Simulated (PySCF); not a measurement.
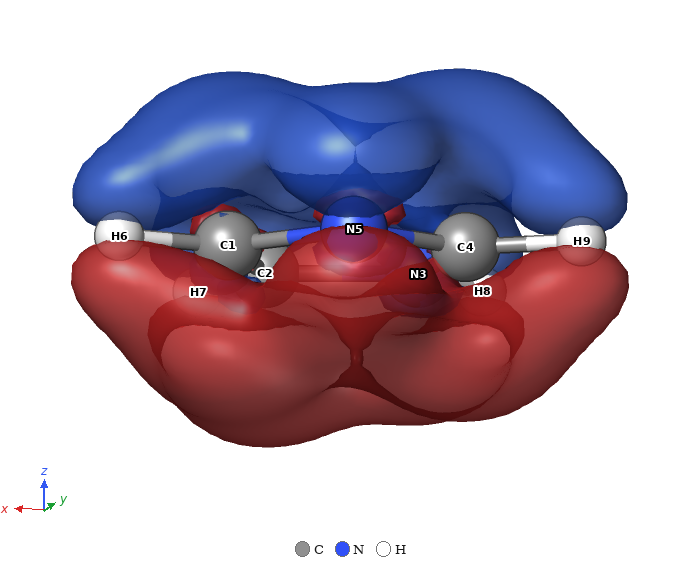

Figure. C3H4N2, SMILES `c1c[nH]cn1`. Change of the electron density in a uniform field of 0.51 V/Å, surfaces at ±0.002 e/Å³ (blue: gain, red: loss).

PySCF calculation, LDA (SVWN)/6-311G**, gas phase; geometry: GFN2-xTB. No frequency check shows the geometry to be a minimum. A basis without diffuse functions makes polarisabilities too small.

The field was applied in both directions; the picture shows the one opposite to the script's first.

Along which Cartesian direction does the field point?

Along −z: electrons gather on the +z side, against the field.

How large is the response?

The induced dipole is 0.58 D (along the field); α along this axis, from the fields in both directions, is 23 bohr³ (3.4 Å³).

Timing: the PySCF run behind this (9 atoms in its input) needed 26 s on one thread of Intel Xeon Platinum 8259CL (Skylake/Cascade Lake). The host was shared with other jobs.
